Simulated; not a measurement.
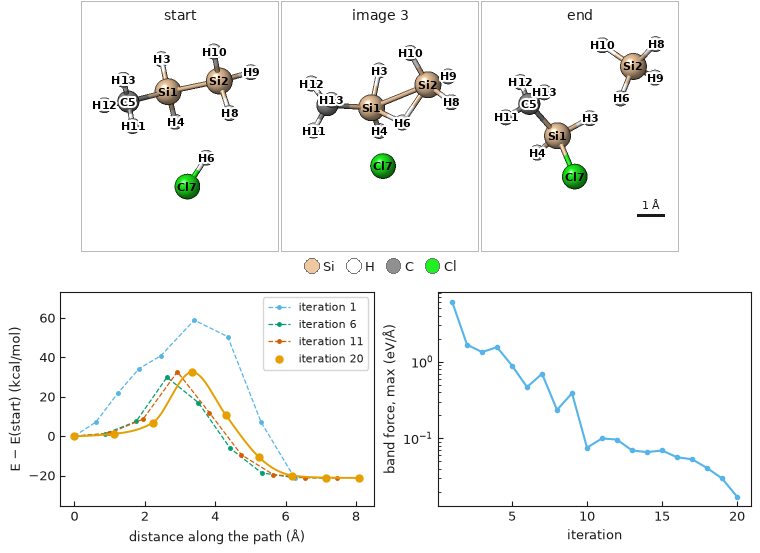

A search for the minimum-energy path of CH₉ClSi₂ by the nudged elastic band. Images are numbered from 0 (start) to 8 (end). The plot follows the band through its iterations. A ball-and-stick model, seen at a tilt.

All numbers below come from RKS revPBE-D4/6-31G* in the program. Set-up: 7 movable images; climbing image; force threshold 0.03 eV/Å; iteration limit 60; starting path through a guess of the saddle point.

Question: Did the band converge, and can the barrier be trusted?

Answer: The result is final at these settings. The band converged in 20 iterations. The largest component of the band force went from 6.1 to 0.017 eV/Å. The climbing image converged on the top of the path. Its vibrational analysis gives one imaginary mode (664i cm⁻¹), as a transition state must have. The first iteration put the highest image at 58.8 kcal/mol. The energy climbs by 32.5 kcal/mol to image 3 and then falls by 53.7 kcal/mol, so the end point sits at −21.2 kcal/mol.

The run took 3.2 min on 2 threads of Intel(R) Xeon(R) Platinum 8488C (Sapphire Rapids) (shared host), peak memory 0.16 GiB.
